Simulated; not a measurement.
# Calculations on CH4S2Si

### Relaxation

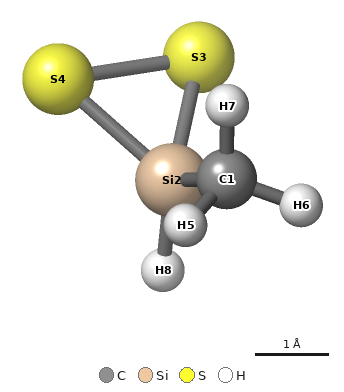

This is the input geometry for a relaxation of CH$_{4}$S$_{2}$Si. Style: ball-and-stick. Shown from a free direction.

The run was meant to prepare an end point of a later path (torsion) calculation, from a guessed geometry; whether the relaxed structure still is that end point isn't judged here.

Computed with RKS LDA/def2-SVP.

The input:
```yaml
crystal:
  periodic: [false, false, false]
  atoms:
    - { symbol: C, position_ang: [-0.57514, 0.93996, -0.3668] }
    - { symbol: Si, position_ang: [0.0386, -0.65404, 0.42844] }
    - { symbol: S, position_ang: [2.11599, -0.78457, 0.90655] }
    - { symbol: S, position_ang: [1.32981, -1.90488, -0.72537] }
    - { symbol: H, position_ang: [-1.4782, 0.76051, -0.9426] }
    - { symbol: H, position_ang: [-0.80605, 1.68352, 0.39026] }
    - { symbol: H, position_ang: [0.17529, 1.35764, -1.03478] }
    - { symbol: H, position_ang: [-0.80031, -1.39813, 1.3443] }
basis:
  gaussian: { orbitals: def2-SVP }
hamiltonian:
  xc: lda
relax:
  f_tol: 0.015
  max_steps: 40
```

Launched with:
```bash
dft run input.yaml --threads 1 --pin off --max-ram 2048MiB --backend cpu --events-out ev --progress --plain --runs-dir out
```

### What does the optimiser find from here?

H8 moves most after the best rigid fit: 0.099 Å. By element the largest moves are H 0.099 Å, Si 0.048 Å, S 0.043 Å, C 0.031 Å. Among the contacts that change: S3–S4 2.130 → 2.192 Å, Si2–H8 1.448 → 1.499 Å, C1–Si2 1.884 → 1.848 Å, C1–H5 1.086 → 1.111 Å. Among the angles between lasting bonds that change: C1–Si2–H8 120.9° → 114.9°, S3–Si2–H8 113.0° → 116.3°, S3–Si2–S4 59.8° → 62.4°. Over 4 geometry steps the energy falls by 11.2 kJ/mol. Largest force component: 1.1 eV/Å at the start, 0.005 eV/Å at the end. Cost: 12 s on 1 thread of Intel(R) Xeon(R) Processor @ 2.70GHz (shared host), peak memory 0.13 GiB.

Final geometry:

```xyz
8

C    -0.5650    0.9138   -0.3536
Si    0.0788   -0.6439    0.4042
S     2.1315   -0.7481    0.9107
S     1.3160   -1.9014   -0.7657
H    -1.4881    0.7137   -0.9392
H    -0.8111    1.6603    0.4321
H     0.2094    1.3357   -1.0270
H    -0.8715   -1.3302    1.3385
```

The end point in the same view:

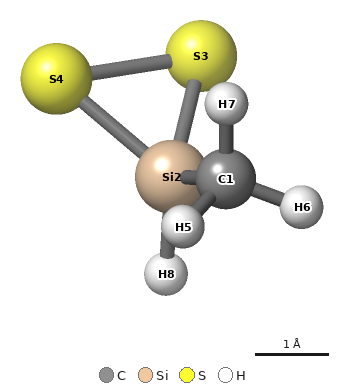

### Relaxation

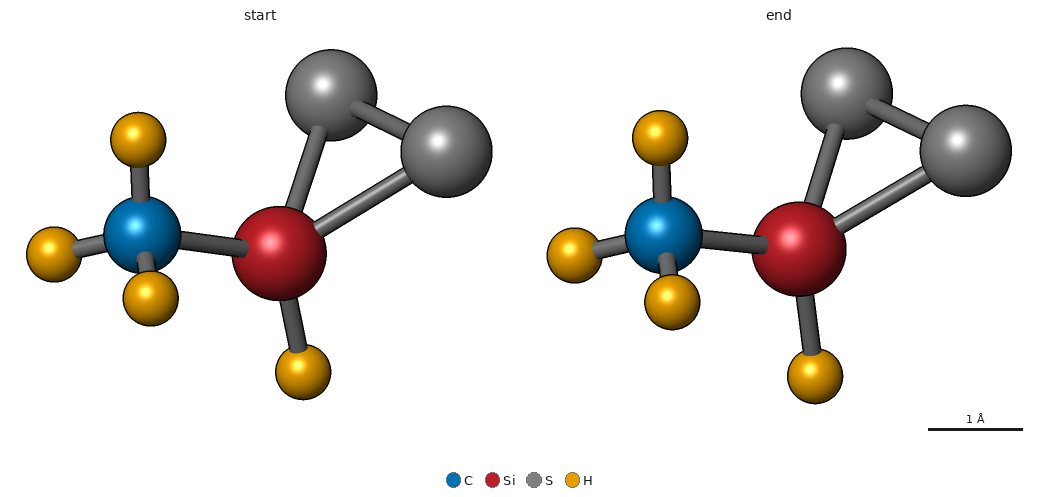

The structure of CH₄S₂Si before (left) and after (right) a relaxation, at one scale.

The picture is a ball-and-stick view, seen from a free direction.

The run was meant to prepare an end point of a later path (torsion) calculation, from a guessed geometry; whether the relaxed structure still is that end point isn't judged here.

Method: RKS LDA/def2-SVP. Settings: no spin polarisation; force threshold 0.015 eV/Å; at most 40 steps.

Q: What changed between the two?

A: The atom that moves furthest after the best rigid fit is an H atom (0.10 Å). Largest moves by element: H 0.10 Å, Si 0.05 Å, S 0.04 Å, C 0.03 Å. Near-neighbour distances that change, for instance: S–S 2.130 → 2.192 Å, H–Si 1.448 → 1.499 Å, C–Si 1.884 → 1.848 Å, C–H 1.088 → 1.111 Å. Among the angles between lasting bonds that change: C–Si–H 120.9° → 114.9°, S–Si–H 113.0° → 116.3°, S–Si–S 59.8° → 62.4°. After 5 geometry steps the energy has fallen by 0.116 eV. Largest force component: 1.2 eV/Å at the start, 0.0013 eV/Å at the end.

### Path

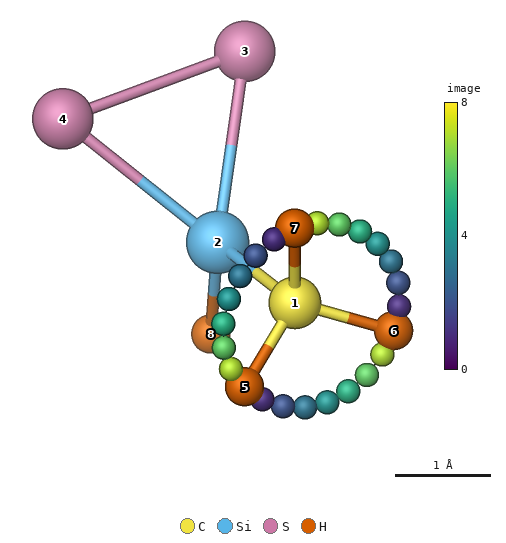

NEB run on CH4S2Si. Images are numbered from 0 (start) to 8 (end). The start is drawn whole; smaller spheres mark the moving atoms (H) in the later images, joined by lines and coloured by the number of the image. Style: ball-and-stick. Shown from a free direction.

Level of theory: RKS LDA/def2-SVP. Run with 7 movable images; climbing image; force threshold 0.05 eV/Å; iteration limit 60; starting path through a guess of the saddle point.

> Describe the path and its energy.

The motion is a rotation about the C1–Si2 bond by about 120°. No bond forms or breaks between the ends. The two ends have the same energy, and the highest point, image 4, lies 1.32 kcal/mol above the start. The band converged in 4 iterations. The largest component of the band force went from 4.7 to 0.021 eV/Å. The climbing image converged on the top of the path. Its vibrational analysis gives one imaginary mode (147i cm⁻¹), as a transition state must have.

The run took 76 s on 1 thread of Intel(R) Xeon(R) Processor @ 2.70GHz, with other jobs on the host, peak memory 0.13 GiB.
